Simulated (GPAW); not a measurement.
## Ti K-edge XANES of rock-salt (TiN)₁₋ₓ(TiC)ₓ at x = 0.5

Aim: the Ti K edge in rock-salt (TiN)₁₋ₓ(TiC)ₓ at x = 0.5, one member of a composition series.

Program: GPAW 26.7.0. Level of theory: X-ray absorption from dipole matrix elements to empty bands, plane-wave PAW LDA. Results are calculated unless marked as measured.

## Step 1: Starting point

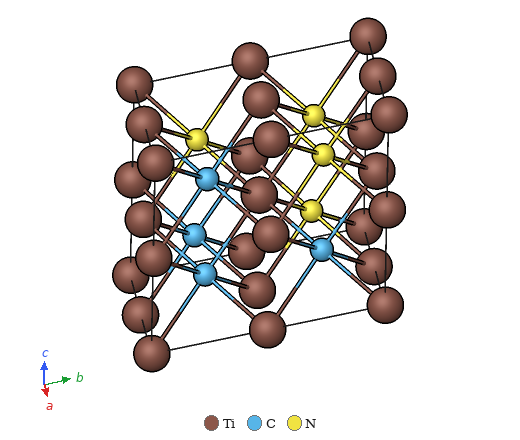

The cell as given, slightly off an axis (titanium brown, carbon blue, nitrogen yellow). Bonds to atoms that aren't drawn are left out. Some periodic images of atoms are drawn too.

The cell holds 16 atoms: 8 Ti, 4 C and 4 N. Its edges and angles: a = 6.058 Å, b = 6.058 Å, c = 6.058 Å, α = 60.0°, β = 60.0°, γ = 60.0°. 16-atom rock-salt cell, 4 of 8 N sites taken by C at random, lattice constants typed for the ends and interpolated (Vegard).

Coordinates:

```cif
data_structure
_symmetry_space_group_name_H-M 'P 1'
_symmetry_Int_Tables_number 1
_cell_length_a 6.0585
_cell_length_b 6.0585
_cell_length_c 6.0585
_cell_angle_alpha 60.000
_cell_angle_beta 60.000
_cell_angle_gamma 60.000
_cell_volume 157.25
loop_
_atom_site_label
_atom_site_type_symbol
_atom_site_fract_x
_atom_site_fract_y
_atom_site_fract_z
_atom_site_occupancy
Ti1 Ti 0.99970 0.00237 0.00089 1
C2 C 0.74955 0.24901 0.25074 1
Ti3 Ti 0.99984 0.00273 0.50145 1
C4 C 0.75395 0.24984 0.75297 1
Ti5 Ti 0.99969 0.49806 0.99991 1
C6 C 0.74948 0.74903 0.25348 1
Ti7 Ti 0.99888 0.50358 0.49955 1
N8 N 0.74406 0.74794 0.74983 1
Ti9 Ti 0.50135 0.99865 0.99969 1
C10 C 0.24868 0.24850 0.25047 1
Ti11 Ti 0.50065 0.00273 0.50008 1
N12 N 0.24611 0.25174 0.74984 1
Ti13 Ti 0.49932 0.49931 0.00076 1
N14 N 0.25047 0.74999 0.25131 1
Ti15 Ti 0.49690 0.49970 0.50024 1
N16 N 0.25283 0.75125 0.75244 1
```

## Step 2: Relaxation

The cell was built by hand, so its atoms are relaxed first: near-edge features follow bond lengths closely.

relax.py

```python
import numpy as np
from ase import Atoms
from ase.parallel import parprint, paropen
from gpaw import GPAW, PW, FermiDirac, Mixer, MixerDif, setup_paths
from ase.optimize import BFGS

atoms = Atoms('TiCTiCTiCTiNTiCTiNTiNTiN',
    cell=[[0, 4.284, 4.284],
     [4.284, 0, 4.284],
     [4.284, 4.284, 0]],
    scaled_positions=[[0.999704, 0.002366, 0.000895],
     [0.749548, 0.249007, 0.25074],
     [0.999839, 0.002734, 0.501452],
     [0.753954, 0.249836, 0.752975],
     [0.999691, 0.498065, 0.999911],
     [0.749485, 0.749031, 0.25348],
     [0.998878, 0.503582, 0.49955],
     [0.744059, 0.747938, 0.749829],
     [0.501352, 0.99865, 0.999691],
     [0.24868, 0.248502, 0.250474],
     [0.50065, 0.002733, 0.500077],
     [0.246109, 0.251742, 0.749839],
     [0.49932, 0.499309, 0.000759],
     [0.250473, 0.749989, 0.251309],
     [0.496897, 0.4997, 0.500237],
     [0.252832, 0.751245, 0.752441]],
    pbc=True)
atoms.calc = GPAW(legacy_gpaw=True, mode=PW(500, force_complex_dtype=True), xc='LDA', setups={},
    kpts={'size': (5, 5, 5), 'gamma': True}, occupations=FermiDirac(0.08),
    charge=0, mixer=Mixer(0.1, 5, 50), maxiter=150,
    convergence={'density': 0.0001, 'eigenstates': 1e-6}, txt='relax.txt')
steps = []
opt = BFGS(atoms, logfile='-')
opt.attach(lambda: steps.append([atoms.get_potential_energy(), float(np.linalg.norm(atoms.get_forces(), axis=1).max())]))
done = opt.run(fmax=0.05, steps=30)
out = dict(done=bool(done), steps=steps, frac=atoms.get_scaled_positions().tolist())
import json
with paropen('out.json', 'w') as f:
    json.dump(out, f)
```

Run with:

```
> OMP_NUM_THREADS=1 mpirun -n 4 gpaw python relax.py
```

Numbers of over 12 decimals in the logs are rounded to 6 here.

The program printed:

```text
Input parameters:
  convergence: {density: 0.0001,
                eigenstates: 1e-06}
  kpts: {gamma: True,
         size: (5, 5, 5)}
  maxiter: 150
  mixer: {backend: pulay,
          beta: 0.1,
          method: separate,
          nmaxold: 5,
          weight: 50}
  mode: {ecut: 500.0,
         force_complex_dtype: True,
         name: pw}
  occupations: {fixmagmom: False,
                name: fermi-dirac,
[...]
Forces in eV/Ang:
[...]
14 Ti   -0.00002   -0.00240    0.01174
 15 N    -0.00194    0.00835    0.00051
Step     Time          Energy          fmax
BFGS:    0 02:22:59     -157.860390        0.709462
BFGS:    1 02:24:38     -157.889742        0.535229
BFGS:    2 02:26:18     -157.919801        0.156981
BFGS:    3 02:27:28     -157.921450        0.114148
BFGS:    4 02:28:47     -157.923651        0.052649
BFGS:    5 02:29:29     -157.923826        0.040725
[key lines of the parts left out:]
Converged after 4 iterations.
Dipole moment: (-1.077729, -0.149427, 0.121879) |e|*Ang
Free energy:   -157.923826
Fermi level: 11.06332
```

It took 11 min on 4 MPI ranks of Arm Neoverse V1, shared host; peak memory 0.46 GiB.

In 5 steps the energy fell by 64 meV (energies extrapolated to zero smearing) and the largest force to 0.041 eV/Å. Atom 8 (N; the text counts from 1, the script from 0) is among those that moved most, by 0.05 Å.

## Step 3: The field without a hole

The ground state comes first: it tells whether the system has a gap, which decides how the excited electron is treated.

scf.py

```python
import numpy as np
from ase import Atoms
from ase.parallel import parprint, paropen
from gpaw import GPAW, PW, FermiDirac, Mixer, MixerDif, setup_paths
from gpaw.test import gen
setup_paths.insert(0, '.')
gen('Ti', name='nch1s', xcname='LDA', corehole=(1, 0, 0), write_xml=True)
from gpaw.mpi import world
world.barrier()

atoms = Atoms('TiCTiCTiCTiNTiCTiNTiNTiN',
    cell=[[0, 4.284, 4.284],
     [4.284, 0, 4.284],
     [4.284, 4.284, 0]],
    scaled_positions=[[0.9983196, 0.0008092, 0.0014806],
     [0.7494623, 0.2502654, 0.2510039],
     [0.9991693, 0.0018112, 0.500575],
     [0.749416, 0.2502006, 0.7508558],
     [0.998853, 0.4995792, 0.0022434],
     [0.7495167, 0.7503741, 0.2506277],
     [0.9986559, 0.5002009, 0.5002674],
     [0.7494984, 0.7503608, 0.7508232],
     [0.5002203, 0.0002671, 0.0013849],
     [0.2494663, 0.2503439, 0.2507593],
     [0.4998969, 0.0010299, 0.4993659],
     [0.249522, 0.2503943, 0.7507781],
     [0.4998275, 0.4985305, 0.0012247],
     [0.249493, 0.7502767, 0.2509708],
     [0.50083, 0.4996907, 0.5004204],
     [0.2493748, 0.7502753, 0.7509059]],
    pbc=True)
atoms.calc = calc = GPAW(legacy_gpaw=True, mode=PW(500, force_complex_dtype=True), xc='LDA', setups={0: 'nch1s'},
    kpts={'size': (5, 5, 5), 'gamma': True}, occupations=FermiDirac(0.05),
    charge=0, mixer=Mixer(0.1, 5, 50), maxiter=150,
    convergence={'density': 0.0001, 'eigenstates': 1e-6}, txt='scf.txt')
energy = atoms.get_potential_energy() + calc.get_reference_energy()
ef = calc.get_fermi_level()
out = dict(energy=energy, fermi=ef, forces=atoms.get_forces().tolist())
parprint(f'all-electron energy {energy:.4f} eV, Fermi level {ef:.4f} eV')
ev = np.array([[calc.get_eigenvalues(k, s) for k in range(len(calc.get_ibz_k_points()))] for s in range(calc.get_number_of_spins())])
out['homo'], out['lumo'], out['counts'] = ev[ev < ef].max(), ev[ev > ef].min(), sorted(set((ev < ef).sum((0, 2)).tolist()))
out['filled'] = (ev[:, 0] < ef).sum(1).tolist()
import json
with paropen('out.json', 'w') as f:
    json.dump(out, f)
```

Run with:

```
> OMP_NUM_THREADS=1 mpirun -n 4 gpaw python scf.py
```

The program printed:

```text
Input parameters:
  convergence: {density: 0.0001,
                eigenstates: 1e-06}
  kpts: {gamma: True,
         size: (5, 5, 5)}
  maxiter: 150
  mixer: {backend: pulay,
          beta: 0.1,
          method: separate,
          nmaxold: 5,
          weight: 50}
  mode: {ecut: 500.0,
         force_complex_dtype: True,
         name: pw}
  occupations: {fixmagmom: False,
                name: fermi-dirac,
                width: 0.05}
  setups: {0: nch1s}

Initialize ...

[... PAW data sets ...]

Reference energy: -195350.300394  # eV

Spin-paired calculation

[... convergence settings ...]
Symmetries present (total): 1
  [... symmetry matrices ...]

125 k-points: 5 x 5 x 5 Monkhorst-Pack grid
63 k-points in the irreducible part of the Brillouin zone
       k-points in crystal coordinates                weights
   0:     0.00000000    0.00000000    0.00000000          1/125
   1:     0.00000000    0.00000000    0.20000000          2/125
   2:     0.00000000    0.00000000    0.40000000          2/125
   3:     0.00000000    0.20000000   -0.40000000          2/125
   4:     0.00000000    0.20000000   -0.20000000          2/125
   5:     0.00000000    0.20000000    0.00000000          2/125
   6:     0.00000000    0.20000000    0.20000000          2/125
   7:     0.00000000    0.20000000    0.40000000          2/125
   8:     0.00000000    0.40000000   -0.40000000          2/125
   9:     0.00000000    0.40000000   -0.20000000          2/125
          ...
  62:     0.40000000    0.40000000    0.40000000          2/125

Wave functions: Plane wave expansion
  Cutoff energy: 500.000 eV
  Number of coefficients (min, max): 3963, 4015
  Pulay-stress correction: 0.000000 eV/Ang^3 (de/decut=0.000000)
  Using FFTW library
  Wavefunction extrapolation:
    Improved wavefunction reuse through dual PAW basis

Occupation numbers: Fermi-Dirac:
  width: 0.0500  # eV

Eigensolver
   Davidson(niter=2)

Densities:
  Coarse grid: 32*32*32 grid
  Fine grid: 64*64*64 grid
  Total Charge: 0.000000

Density mixing:
  Method: separate
  Backend: pulay
  Linear mixing parameter: 0.1
  old densities: 5
  Width of damping distribution: 1.1
  Damping of long wavelength oscillations: 50

[... Hamiltonian set-up ...]
Number of atoms: 16
Number of atomic orbitals: 136
Number of bands in calculation: 84
Number of valence electrons: 132
Bands to converge: occupied

... initialized

Initializing position-dependent things.

Density initialized from atomic densities
Creating initial wave functions:
  84 bands from LCAO basis set

                    Ti    N
              Ti   C
               Ti   C
                   Ti
        Ti    C          N
             Ti   N
              Ti   N
       Ti    C

Atomic positions and initial magnetic moments

Positions:
   0 Ti     0.009810    4.283144    4.280268    ( 0.0000,  0.0000,  0.0000)
   1 C      2.147438    4.285997    4.282833    ( 0.0000,  0.0000,  0.0000)
   2 Ti     2.152222    6.424905    4.288200    ( 0.0000,  0.0000,  0.0000)
   3 C      4.288526    6.427164    4.282358    ( 0.0000,  0.0000,  0.0000)
   4 Ti     2.149808    4.288697    6.419284    ( 0.0000,  0.0000,  0.0000)
   5 C      4.288292    4.284619    6.425532    ( 0.0000,  0.0000,  0.0000)
   6 Ti     4.286006    6.421387    6.421103    ( 0.0000,  0.0000,  0.0000)
[...]
13 N      4.289344    2.143987    4.283013    ( 0.0000,  0.0000,  0.0000)
  14 Ti     4.284476    4.289357    4.286231    ( 0.0000,  0.0000,  0.0000)
  15 N      6.431060    4.285203    4.282501    ( 0.0000,  0.0000,  0.0000)

Unit cell:
           periodic     x           y           z      points  spacing
  1. axis:    yes    0.000000    4.284000    4.284000    32     0.1546
  2. axis:    yes    4.284000    0.000000    4.284000    32     0.1546
  3. axis:    yes    4.284000    4.284000    0.000000    32     0.1546

  Lengths:   6.058491   6.058491   6.058491
  Angles:   60.000000  60.000000  60.000000

Effective grid spacing dv^(1/3) = 0.1687

iter:   1  -176.318219
iter:   2  -164.303989   -0.31  -0.93
iter:   3  -157.001946   +0.52  -1.06
iter:   4  -157.738459   -0.33  -1.61
iter:   5  -158.028507   -1.62  -1.60
iter:   6  -157.870009   -1.44  -1.54
iter:   7  -157.900728   -2.27  -2.38
iter:   8  -157.883318c  -1.83  -2.39
iter:   9  -157.919752c  -1.70  -2.66
iter:  10  -157.934130c  -2.14  -2.42
iter:  11  -157.920946c  -2.89  -2.32
iter:  12  -157.875410c  -2.60  -2.33
iter:  13  -157.875912c  -3.12  -2.67
iter:  14  -157.875931c  -3.53  -2.76
[...]
iter:  24  -157.873398c  -4.38  -3.42
iter:  25  -157.873493c  -4.43  -4.36c
iter:  26  -157.873462c  -5.38  -3.97
iter:  27  -157.873409c  -5.35  -3.99
iter:  28  -157.873430c  -4.94  -4.88c
iter:  29  -157.873415c  -5.89  -4.06c
iter:  30  -157.873420c  -5.80  -4.76c
iter:  31  -157.873416c  -7.42c -4.92c

Converged after 31 iterations.

Dipole moment: (-1.077865, -0.149281, 0.121808) |e|*Ang

Energy contributions relative to reference atoms: (reference = -195350.300394)

Kinetic:       +110.702422
Potential:     -119.831656
External:        +0.000000
XC:            -148.446587
Entropy (-ST):   -0.038838
Local:           -0.278176
SIC:             +0.000000
--------------------------
Free energy:   -157.892835
Extrapolated:  -157.873416

Showing only first 2 kpts
 Kpt  Band  Eigenvalues  Occupancy
  0    64     10.79431    1.99025
  0    65     10.79462    1.99018
  0    66     10.79489    1.99013
  0    67     10.90981    1.90589

  1    64      9.97373    2.00000
  1    65     10.02036    2.00000
  1    66     10.02118    2.00000
  1    67     11.20314    0.10851

Fermi level: 11.06023

No gap
No difference between direct/indirect transitions

Forces in eV/Ang:
  0 Ti   -0.00660   -0.02801   -0.02377
  1 C    -0.01028   -0.00950   -0.00157
  2 Ti   -0.00254   -0.01563   -0.00191
  3 C     0.00643    0.00917    0.00997
  4 Ti    0.01901    0.01639    0.01517
  5 C     0.00997    0.01328   -0.00815
  6 Ti   -0.01577    0.00749   -0.00427
[...]
13 N    -0.00896   -0.00778   -0.00382
 14 Ti   -0.00104    0.00050    0.01320
 15 N    -0.00166    0.00642    0.00757
Scalar-relativistic atomic LDA calculation for Ti (Titanium, Z=22)
Core hole in 1s state (1s occupation: 2.0)
600 radial gridpoints.
|------------------------------------------------|
|------------------------------------------------|
[... the atom generator's iteration count ...]

Energy contributions:
-------------------------
Kinetic:     +858.169401
XC:           -40.035523
Potential:  -1669.760805
-------------------------
Total:       -851.626927

state      eigenvalue         ekin         rmax
-----------------------------------------------
1s^2.0 :  -178.412898   235.142209        0.046
2s^2.0 :   -19.674824    40.676506        0.270
2p^6.0 :   -16.315972    39.591103        0.219
3s^2.0 :    -2.287902     8.427789        0.869
3p^6.0 :    -1.425558     7.161594        0.900
3d^2.0 :    -0.164024     3.704740        0.977
4s^2.0 :    -0.168799     0.875365        2.882
4p^0.0 :    -0.056429     0.465286        3.811
-----------------------------------------------
(units: Bohr and Hartree)

Generating PAW setup
Kinetic energy of the core from tauc = 793.509929
Cutoffs:
rc(s)=2.400
rc(p)=2.000
rc(d)=2.000
rc(vbar)=1.800
rc(comp)=2.300
rc(nct)=2.400

Kinetic energy of the core states: 789.184048
Charge: 0.0
Core electrons: 10.0
Valence electrons: 12.0
Pseudo-core charge: 0.000001
Shape function alpha=1.890
Pseudo-electron charge 6.382666
state    eigenvalue         norm
--------------------------------
3s(2) :    -2.287902     0.302066
4s(2) :    -0.168799     0.990650
3p(6) :    -1.425558     0.436626
4p(0) :    -0.056429     0.981035
3d(2) :    -0.164024     0.588737
*d    :     0.835976
--------------------------------

Diagonalizing with gridspacing h=0.050

state   all-electron     PAW
-------------------------------
3s:      -2.287902    -2.288205
3p:      -1.425558    -1.426242
3d:      -0.164024    -0.164519
*f:                    0.065395
-------------------------------
all-electron energy -195508.1738 eV, Fermi level 11.0602 eV
```

Wall time 5.5 min (4 MPI ranks); peak memory 0.48 GiB.

The mesh shows no gap, so the system is treated as a metal and the core electron is put at the Fermi level (neutral cell).

## Step 4: Reference energy of the cell

The photon energy needs a difference of total energies, so the cell and mesh of the coming hole run are first run without a hole.

scf.py: that of step 3 with these lines changed.

```diff
@@ -32,3 +32,3 @@
 atoms.calc = calc = GPAW(legacy_gpaw=True, mode=PW(500, force_complex_dtype=True), xc='LDA', setups={0: 'nch1s'},
-    kpts={'size': (5, 5, 5), 'gamma': True}, occupations=FermiDirac(0.05),
+    kpts={'size': (5, 5, 5), 'gamma': True}, occupations=FermiDirac(0.1),
     charge=0, mixer=Mixer(0.1, 5, 50), maxiter=150,
```

The program printed:

```text
Input parameters:
  convergence: {density: 0.0001,
                eigenstates: 1e-06}
  kpts: {gamma: True,
         size: (5, 5, 5)}
  maxiter: 150
  mixer: {backend: pulay,
          beta: 0.1,
          method: separate,
          nmaxold: 5,
          weight: 50}
  mode: {ecut: 500.0,
         force_complex_dtype: True,
         name: pw}
  occupations: {fixmagmom: False,
                name: fermi-dirac,
[...]
4s(2) :    -0.168799     0.990650
3p(6) :    -1.425558     0.436626
4p(0) :    -0.056429     0.981035
3d(2) :    -0.164024     0.588737
*d    :     0.835976
--------------------------------

Diagonalizing with gridspacing h=0.050

state   all-electron     PAW
-------------------------------
3s:      -2.287902    -2.288205
3p:      -1.425558    -1.426242
3d:      -0.164024    -0.164519
*f:                    0.065395
-------------------------------
all-electron energy -195508.1703 eV, Fermi level 11.0618 eV
[key lines of the parts left out:]
Converged after 20 iterations.
Dipole moment: (-1.077504, -0.149268, 0.121796) |e|*Ang
Free energy:   -157.953656
Fermi level: 11.06181
```

Run time: 3.9 min. Hardware: 4 MPI ranks; peak memory 0.48 GiB; 15 min of CPU time.

Reference energy: -195508.170 eV with the cores included.

[end of part 1 of 3]

[Banner, clock and machine lines of the logs are left out without a mark of their own.]

[Logs are printed without paths, hosts, clocks, repeated set-up lines and the standing remarks that a program may print on its own settings, such as how far it seeks lower states.]

[Hosts, paths, dates, database ids (printed as entryN), source tags and the programs' standing remarks are cut or masked in the printed files.]

[Lists of maxima count a maximum above −3 eV only where it reaches 4 % of the highest in the window and stands out from its surroundings by 2 % of it (1.5 % where it reaches 55 %); shoulders and weaker maxima are passed over, and of the rest the first, up to two pre-edge ones and the few strongest are named.]
